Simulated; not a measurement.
**Single-point calculation of B₂C₃**

System: B₂C₃ (5 atoms in the cell).
Method: DFT PBE, scalar-relativistic, plane waves, PAW, spin-polarised.

The structure was made by a generator, so it may or may not be a known phase. Figures and captions count atoms from 1; the log counts them from 0 in places.

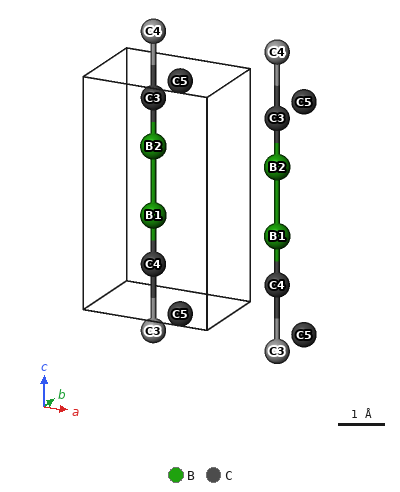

**Figure 1.** The structure (ball-and-stick view of the cell of the calculation, repeated 2 × 1 × 1, seen slightly off an axis; neighbours outside the cell are drawn fainter; atoms are numbered from 1 in the order of the input). An atom can appear more than once, as a periodic image.

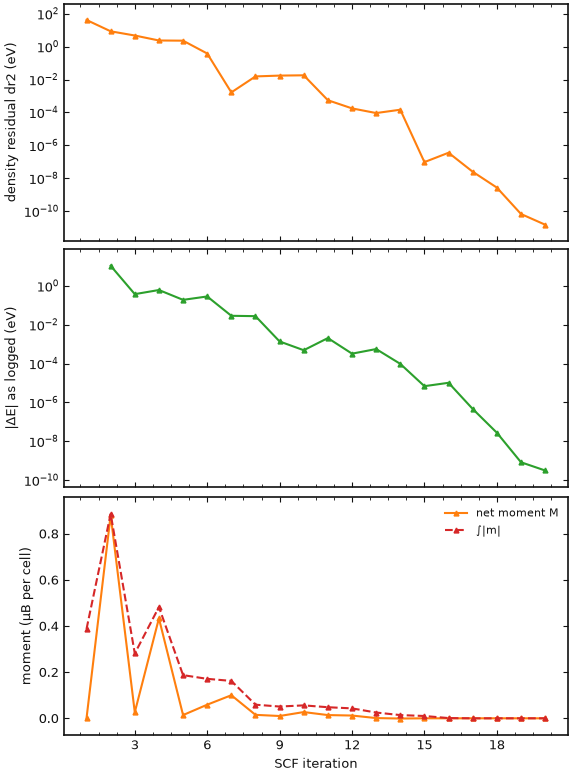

**Figure 2.** Convergence of the self-consistent field: density residual dr2, size of the energy change and magnetic moment against the SCF iteration. The residual falls unevenly and jumps up by a factor of two or more 2 times on the way down. The net moment starts and ends at 0.0 μB per cell, with excursions between 0.0 and 0.9 on the way, and ∫|m| falls to zero.

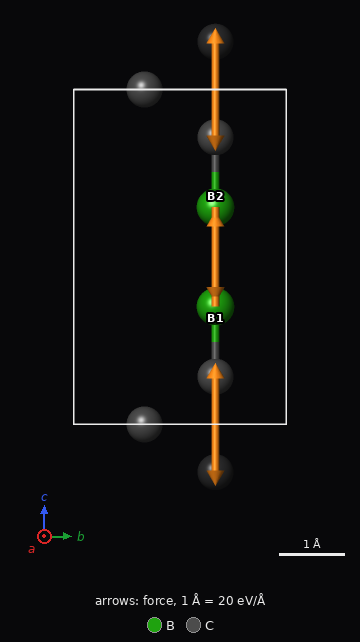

**Figure 3.** Forces on the atoms as orange arrows (ball-and-stick view of the cell of the calculation, along the a axis; neighbours outside the cell are drawn fainter; atoms are numbered from 1 in the order of the input). The largest act on C3, C4 (34.15 eV/Å); B1, B2 (29.84 eV/Å). The geometry is not a stationary point of this energy.

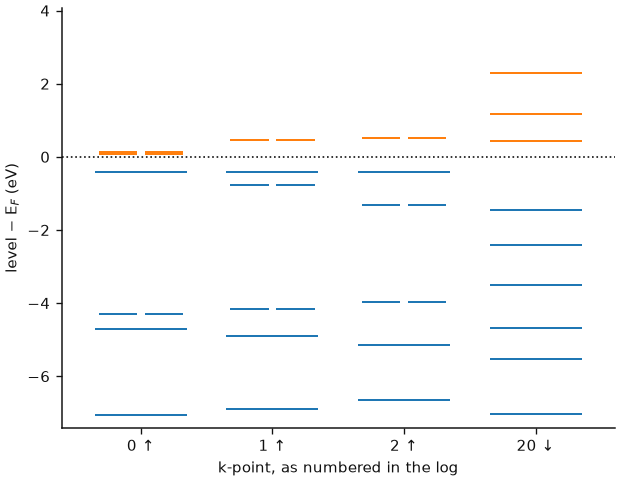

**Figure 4.** Kohn–Sham levels near the Fermi level (dotted) at the few k-points that the log prints; levels within 0.02 eV of each other stand side by side. The system is metallic on the full mesh.

The input that produced these results follows, with the program's output.

The input
```yaml
crystal:
  lattice:
    - [3.83202963, 0.0, 0.0]
    - [-1.91601481, 3.318635, 0.0]
    - [0.0, 0.0, 5.22362059]
  atoms:
    - { symbol: B, position: [0.33333333, 0.66666667, 0.35152714] }
    - { symbol: B, position: [0.33333333, 0.66666667, 0.64847286] }
    - { symbol: C, position: [0.33333333, 0.66666667, 0.8573945], spin: 1.0 }
    - { symbol: C, position: [0.33333333, 0.66666667, 0.1426055], spin: 1.0 }
    - { symbol: C, position: [0.66666667, 0.33333333, 0.0], spin: 1.0 }
basis:
  ecutwfc: 420
kpoints:
  mp_grid: { grid: [6, 6, 4] }
hamiltonian:
  xc: pbe
scf:
  occupations: { method: gaussian, width: 0.1 }
  lower_state_search: "off"
output:
  forces: true
  stress: true
  eigenvalues: true
  populations: true
magnetization:
  spin_polarized: true
```

Command:
```bash
dft run input.yaml --threads 1 --pin off --max-ram 2560MiB --backend cpu --events-out ev --progress --plain --runs-dir out
```

What the program printed
```
Engine: dft, x86_64-unknown-linux-gnu
Pseudopotentials: kind: paw
Pseudopotential: B, paw, valence charge 3, recommended cutoff 420 eV (normal), B.paw
Pseudopotential: C, paw, valence charge 4, recommended cutoff 420 eV (normal), C.paw
Functional definition: PBE
  parameter kappa = 0.804
  parameter beta = 0.06672455060314922
  exchange = pbe_x(kappa = kappa, mu = beta*pi^2/3)
  correlation = pbe_c(beta = beta)
Crystal: 5 atoms, lattice volume = 66.429 Å³
Basis set: ecut = 420 eV, 1289 PW (Γ), exchange–correlation on 54×54×72 points (8 copies of the dense FFT grid, shifted against one another)
Bands: 16, of which v1, the nominal top of the filled ones, is band 9 counted from 1 (8 counted from 0)
Symmetry: 12 space group operations
Space group: P-6m2 (ITA 187), of the structure as read, at distance tolerance 4.0e-5 Å
Magnetic group: BNS 187.209 (UNI 1439), of the structure as read, at distance tolerance 4.0e-5 Å
k-points: 21 of 144 (time reversal used)
Non-local potential: B, projectors of the file, l = 0: 2, l = 1: 2, l = 2: 1
Non-local potential: C, projectors of the file, l = 0: 2, l = 1: 2, l = 2: 1
PAW form: soft (Blöchl's): semilocal exchange-correlation on the pseudo side does not see the compensation charge
PAW one-centre angular grid: B, 110 points (default); XC on 64 Gauss nodes
PAW one-centre angular grid: C, 110 points (default); XC on 64 Gauss nodes
Starting moments: Σ|m| = 3 μB on 3 of 5 sites
Initial wavefunctions: pseudopotential atomic-orbital guess
Functional: x = pbe(κ = 0.804, μ = 0.2195149727645171), c = pbe(β = 0.06672455060314922)
SCF iter   1: F=—  HF=-1058.293954 eV  |F-HF|=—  |Δ(HF+E_count)|=         —  Δρ=1.22e-1 (↑1.04e-1 ↓1.22e-1)  dr2=4.15e1  dr2_m=1.02e0  M=0.000 μB ∫|m|=0.387 μB  β_m=0.30  ethr=3.10e-3  ⟨swp⟩=5.8  Hψ=3606  notcnv=0
preconditioner: auto → none  [insulator: Δε(μ)=2.792 eV  Ē_g=13.304 eV  σ=0.100 eV  W_gap=1.00  n_scr=8 (ndim 8)  ℏωp=19.3 eV  f_vac=0.000  D(μ)=0.00/eV (n_scr^D=0)  ε∞_Penn≈3.1]
SCF iter   2: F=—  HF=-1047.498057 eV  |F-HF|=—  |Δ(HF+E_count)|=    1.08e1  Δρ=5.71e-2 (↑5.71e-2 ↓5.69e-2)  dr2=8.49e0  dr2_m=2.74e-1  M=0.880 μB ∫|m|=0.886 μB  β_m=0.30  ethr=3.10e-3  ⟨swp⟩=3.8  Hψ=1984  notcnv=0  defer=93
SCF iter   3: F=—  HF=-1047.123911 eV  |F-HF|=—  |Δ(HF+E_count)|=   3.74e-1  Δρ=4.47e-2 (↑4.20e-2 ↓4.47e-2)  dr2=4.71e0  dr2_m=3.56e-1  M=0.026 μB ∫|m|=0.281 μB  β_m=0.30  ethr=3.10e-3  ⟨swp⟩=2.8  Hψ=1593  notcnv=0  defer=81
SCF iter   4: F=—  HF=-1046.514098 eV  |F-HF|=—  |Δ(HF+E_count)|=   6.10e-1  Δρ=2.85e-2 (↑2.85e-2 ↓2.33e-2)  dr2=2.35e0  dr2_m=9.76e-2  M=0.433 μB ∫|m|=0.482 μB  β_m=0.30  ethr=3.10e-3  ⟨swp⟩=2.7  Hψ=1591  notcnv=0  defer=84
SCF iter   5: F=—  HF=-1046.703897 eV  |F-HF|=—  |Δ(HF+E_count)|=   1.90e-1  Δρ=2.90e-2 (↑2.90e-2 ↓2.23e-2)  dr2=2.29e0  dr2_m=1.26e-1  M=0.014 μB ∫|m|=0.187 μB  β_m=0.30  ethr=3.10e-3  ⟨swp⟩=2.1  Hψ=1500  notcnv=0  defer=84
SCF iter   6: F=—  HF=-1046.419451 eV  |F-HF|=—  |Δ(HF+E_count)|=   2.84e-1  Δρ=1.53e-2 (↑1.53e-2 ↓1.08e-2)  dr2=3.80e-1  dr2_m=5.75e-2  M=0.059 μB ∫|m|=0.171 μB  β_m=0.30  ethr=3.10e-3  ⟨swp⟩=2.0  Hψ=992  notcnv=0  defer=85
SCF iter   7: F=—  HF=-1046.390768 eV  |F-HF|=—  |Δ(HF+E_count)|=   2.87e-2  Δρ=6.63e-3 (↑6.31e-3 ↓6.63e-3)  dr2=1.65e-3  dr2_m=2.50e-2  M=0.100 μB ∫|m|=0.162 μB  β_m=1.00  ethr=2.11e-3  ⟨swp⟩=2.0  Hψ=908  notcnv=0  defer=83
SCF iter   8: F=—  HF=-1046.418306 eV  |F-HF|=—  |Δ(HF+E_count)|=   2.75e-2  Δρ=3.31e-3 (↑3.31e-3 ↓1.99e-3)  dr2=1.54e-2  dr2_m=2.39e-3  M=0.015 μB ∫|m|=0.059 μB  β_m=0.30  ethr=9.17e-6  ⟨swp⟩=2.2  Hψ=1101  notcnv=0  defer=78
SCF iter   9: F=—  HF=-1046.419678 eV  |F-HF|=—  |Δ(HF+E_count)|=   1.37e-3  Δρ=3.10e-3 (↑3.10e-3 ↓1.85e-3)  dr2=1.73e-2  dr2_m=1.51e-3  M=0.010 μB ∫|m|=0.051 μB  β_m=0.30  ethr=9.17e-6  ⟨swp⟩=1.0  Hψ=674  notcnv=0  defer=77
Mixer restart at iter 9: flushing history
spin-set hold released at iteration 9 (site moments contracting): the magnetisation degrees of freedom join the quasi-Newton model from the next iteration; the mixer history was flushed
SCF iter  10: F=—  HF=-1046.420162 eV  |F-HF|=—  |Δ(HF+E_count)|=   4.85e-4  Δρ=2.40e-3 (↑1.74e-3 ↓2.40e-3)  dr2=1.80e-2  dr2_m=4.47e-4  M=0.027 μB ∫|m|=0.056 μB  β_m=0.23  ethr=9.17e-6  ⟨swp⟩=2.1  Hψ=959  notcnv=0  defer=77
SCF iter  11: F=—  HF=-1046.418112 eV  |F-HF|=—  |Δ(HF+E_count)|=   2.05e-3  Δρ=1.30e-3 (↑1.30e-3 ↓1.08e-3)  dr2=5.51e-4  dr2_m=6.69e-4  M=0.014 μB ∫|m|=0.048 μB  β_m=0.15  ethr=9.17e-6  ⟨swp⟩=2.1  Hψ=1012  notcnv=0  defer=76
SCF iter  12: F=—  HF=-1046.418436 eV  |F-HF|=—  |Δ(HF+E_count)|=   3.23e-4  Δρ=9.14e-4 (↑8.33e-4 ↓9.14e-4)  dr2=1.76e-4  dr2_m=3.87e-4  M=0.012 μB ∫|m|=0.043 μB  β_m=0.36  ethr=3.06e-6  ⟨swp⟩=1.4  Hψ=716  notcnv=0  defer=75
SCF iter  13: F=—  HF=-1046.418993 eV  |F-HF|=—  |Δ(HF+E_count)|=   5.57e-4  Δρ=3.69e-4 (↑1.53e-4 ↓3.69e-4)  dr2=9.16e-5  dr2_m=3.13e-5  M=0.001 μB ∫|m|=0.025 μB  β_m=0.68  ethr=9.79e-7  ⟨swp⟩=2.1  Hψ=951  notcnv=0  defer=75
SCF iter  14: F=—  HF=-1046.418897 eV  |F-HF|=—  |Δ(HF+E_count)|=   9.62e-5  Δρ=3.00e-4 (↑3.00e-4 ↓5.90e-5)  dr2=1.46e-4  dr2_m=9.22e-6  M=-0.001 μB ∫|m|=0.014 μB  β_m=0.68  ethr=5.09e-7  ⟨swp⟩=2.0  Hψ=918  notcnv=0  defer=75
SCF iter  15: F=—  HF=-1046.418890 eV  |F-HF|=—  |Δ(HF+E_count)|=   6.84e-6  Δρ=8.41e-5 (↑8.41e-5 ↓7.96e-5)  dr2=9.58e-8  dr2_m=4.07e-6  M=-0.000 μB ∫|m|=0.010 μB  β_m=0.84  ethr=5.09e-7  ⟨swp⟩=1.2  Hψ=632  notcnv=0  defer=75
SCF iter  16: F=—  HF=-1046.418900 eV  |F-HF|=—  |Δ(HF+E_count)|=   1.02e-5  Δρ=3.11e-5 (↑3.11e-5 ↓2.48e-5)  dr2=3.55e-7  dr2_m=4.41e-7  M=-0.000 μB ∫|m|=0.001 μB  β_m=0.87  ethr=5.32e-10  ⟨swp⟩=11.9  Hψ=4656  notcnv=0
iter 17 did not close the SCF: its close was put off for a magnetic moment that had not settled (scf_convergence_deferred on its scf_iter line)
SCF iter  17: F=-1046.418900 eV  HF=-1046.418900 eV  |F-HF|=2.10e-9  |Δ(HF+E_count)|=   4.60e-7  Δρ=7.11e-6 (↑5.64e-6 ↓7.11e-6)  dr2=2.49e-8  dr2_m=2.12e-8  M=-0.000 μB ∫|m|=0.000 μB  β_m=0.84  ethr=5.32e-10  ⟨swp⟩=3.0  Hψ=2602  notcnv=0
iter 18 did not close the SCF: its close was put off for a magnetic moment that had not settled (scf_convergence_deferred on its scf_iter line)
SCF iter  18: F=-1046.418900 eV  HF=-1046.418900 eV  |F-HF|=1.28e-9  |Δ(HF+E_count)|=   2.75e-8  Δρ=1.52e-6 (↑1.06e-6 ↓1.52e-6)  dr2=2.71e-9  dr2_m=6.26e-10  M=-0.000 μB ∫|m|=0.000 μB  β_m=0.87  ethr=1.38e-10  ⟨swp⟩=2.3  Hψ=2196  notcnv=0
iter 19 did not close the SCF: its close was put off for a magnetic moment that had not settled (scf_convergence_deferred on its scf_iter line)
SCF iter  19: F=-1046.418900 eV  HF=-1046.418900 eV  |F-HF|=1.28e-10  |Δ(HF+E_count)|=  8.29e-10  Δρ=5.22e-7 (↑4.35e-7 ↓5.22e-7)  dr2=6.75e-11  dr2_m=1.31e-10  M=-0.000 μB ∫|m|=0.000 μB  β_m=0.94  ethr=1.50e-11  ⟨swp⟩=1.2  Hψ=1726  notcnv=0
SCF iter  20: F=-1046.418900 eV  HF=-1046.418900 eV  |F-HF|=4.09e-12  |Δ(HF+E_count)|=  3.12e-10  Δρ=1.76e-7 (↑1.76e-7 ↓1.09e-7)  dr2=1.51e-11  dr2_m=1.04e-11  M=-0.000 μB ∫|m|=0.000 μB  ethr=1.00e-12  ⟨swp⟩=1.0  Hψ=1798  notcnv=0
WARN: the starting moments were not kept: the SCF closed with an absolute magnetisation of 5.9e-6 μB, where they sum to 3 μB in size (3 sites). That is at most 0.1 of that sum. Measured as dr2_m measures the in/out step, that magnetisation stands 7.2e-12 eV from none, at or under the dr2_threshold of 1.0e-7 eV: it is no larger than a step whose dr2_m would equal this threshold. The system may hold no moment; this SCF shows only that its start led to no more than that. To try another start: raise the starting moments (crystal.atoms[].spin, magnetization.per_species, magnetization.initial_magnetization, or on a non-collinear deck that types none of these the spinor_matrix: blocks that start its atoms; where the total moment is fixed, keep their sum and leave initial_magnetization as it is; typed ones take the place of any that the run laid by itself, positive ones on a crystal's lanthanoids without a Hubbard term where scf.initial_density.shell_occupations: [] is typed) or, if the notice of its spin-set hold's release reads "site moments contracting" or "site moments show no strong build", lengthen the hold (scf.mixing.spin_hold: { on: { confirm: 4 } }). Each may lead to a state that holds a moment. A second SCF, from the converged charge density, with the starting moments and any scf.initial_density.shell_occupations laid on it anew, would have followed, and was not run: the deck does not ask for one (magnetization.retry_lost_moments is false, the default). To let it run, set magnetization.retry_lost_moments: true and run the deck again, where that key's refused combinations let it; where memory then withholds it, that run's warning says so.
SCF 1 converged in 20 iterations: F = -1046.418900 eV  dr2 = 1.51e-11
  greatest PAW one-centre occupation: 0.805 electrons in one spin orbital (limit 2), on the C atom at site 4 (counted from 0), in its partial waves of l = 0
SCF converged after 20 iterations
Magnetization: -0.0000 μB (9.0000 up, 9.0000 down)
Absolute magnetization: 0.0000 μB (∫|ρ↑−ρ↓|, with the PAW one-centre terms)
Spin contamination: 0.0000 ħ² per cell (⟨S²⟩ above its minimum at these occupations)
Per-site moments (μB) at R_I (Å): [(-1.0691738254474441e-7, 0.4501725444152342), (-1.0691738253999113e-7, 0.450172544415234), (4.1881100113344915e-9, 0.450172544415234), (4.188110006233466e-9, 0.4501725444152342), (-1.3372573195451216e-7, 0.96296606652602)]
Free energy (F): -1046.418900 eV
Harris-Foulkes:  -1046.418900 eV  (|F-HF|=4.09e-12)
Internal energy: -1046.413528 eV  (E = F + TS)
E sigma→0 (E₀):  -1046.416214 eV
Entropy (-TS):   -0.005373 eV (-1.075 meV/atom)
Fermi energy:    2.304671 eV
--- Per-component energies (eV) ---
  E_band       = -74.637486
  E_kinetic    = 359.914181
  E_local      = -707.175587  (includes V_loc(G=0)·N_el)
  E_nonlocal   = 124.121236
  E_hartree    = 211.033285
  E_xc         = -204.317686
  E_vxc        = -248.293327  (∫ρ·V_xc dr)
  E_paw        = -455.480684  (= ΣΔE_a)
  E_vpaw       = -25.270607  (= ΣTr[D̂ρ^β])
  E_aug_tail   = 0.000004  (compensation charges beyond the density's cutoff)
  E_ewald      = -374.508276
  E_smearing   = -0.005373  (= −TS)
  E_closure    = 0.000000  (closes the sum)
  Σ components = -1046.418900   (vs F -1046.418900, Δ=0.00e0)
--- Forces (eV/Å), atoms counted from 1 ---
  atom   1  B     -0.00000000    -0.00000000    29.84225114
  atom   2  B      0.00000000    -0.00000000   -29.84225114
  atom   3  C     -0.00000000     0.00000000    34.15168690
  atom   4  C      0.00000000     0.00000000   -34.15168690
  atom   5  C      0.00000000    -0.00000000    -0.00000000
  max |Σ_I F_I| component: 2.31e-16 eV/Å
--- Stress (GPa, compression-positive) ---
       -8.252584       0.000000      -0.000000
        0.000000      -8.252584       0.000000
       -0.000000       0.000000     159.467729
  P = ⅓ Tr σ = 47.6542 GPa (476.542 kbar)
--- Band table (eV; the first three rows and the last of 42) ---
  k-point 0 ↑: bands = ["-12.4728", "-8.6021", "-6.0214", "-4.7575", "-2.4021", "-1.9878", "-1.9878", "1.8947", "2.3788", "2.3788", "2.4434", "2.4434", "7.4340", "7.4340", "9.5915", "11.6850"]
  k-point 1 ↑: bands = ["-12.4395", "-8.7905", "-5.8521", "-4.5859", "-2.5961", "-1.8409", "-1.8409", "1.5275", "1.5275", "1.8982", "2.7673", "2.7673", "8.6511", "8.6511", "9.8031", "11.1955"]
  k-point 2 ↑: bands = ["-12.4046", "-8.9593", "-5.7261", "-4.3374", "-2.8448", "-1.6601", "-1.6601", "0.9781", "0.9781", "1.9002", "2.8306", "2.8306", "10.3309", "10.4657", "10.7520", "10.7520"]
  k-point 20 ↓: bands = ["-11.4119", "-8.5332", "-7.9484", "-4.7387", "-3.2202", "-2.3688", "-1.2084", "-0.1154", "0.8622", "2.7280", "3.4856", "4.5879", "9.0265", "9.0759", "11.0093", "11.1946"]
--- Löwdin populations: 5 sites ---
  site symbol       q [e]    m [muB]
     0      B      2.9237    -0.0000
     1      B      2.9237    -0.0000
     2      C      4.1110    -0.0000
     3      C      4.1110    -0.0000
     4      C      3.7352    -0.0000
  spilling = 0.010861 (of n_electrons = 18.000000)
```

File populations.tsv
```
# site	symbol	l	j	q_up	q_dn
# orbitals = lowdin
# n_electrons = 18.000000
# spilling = 0.010861
0	B	0_2S	-	0.337181	0.337181
0	B	1_2P	-	1.124663	1.124664
1	B	0_2S	-	0.337181	0.337181
1	B	1_2P	-	1.124663	1.124664
2	C	0_2S	-	0.481047	0.481047
2	C	1_2P	-	1.574431	1.574431
3	C	0_2S	-	0.481047	0.481047
3	C	1_2P	-	1.574431	1.574431
4	C	0_2S	-	0.968739	0.968739
4	C	1_2P	-	0.898870	0.898870
```

Results in brief

- outcome: converged
- space group (tolerance 0.01 Å): P-6m2 (187)
- electrons treated: 18
- free energy: −1046.4189 eV
- Fermi energy: 2.305 eV
- gap on the k-point mesh: none (metallic)
- net moment of the cell: 0.00 μB
- integrated absolute moment: 0.00 μB
- pressure: 47.65 GPa
- largest force (length of the vector): 34.152 eV/Å
- hardware: 1 thread of Intel Xeon @ 2.50GHz (Skylake/Cascade Lake), 189 GiB of memory available, shared host
- wall time: 18 s
- peak memory: 0.35 GiB

Warnings of the run: some starting moments were not kept.
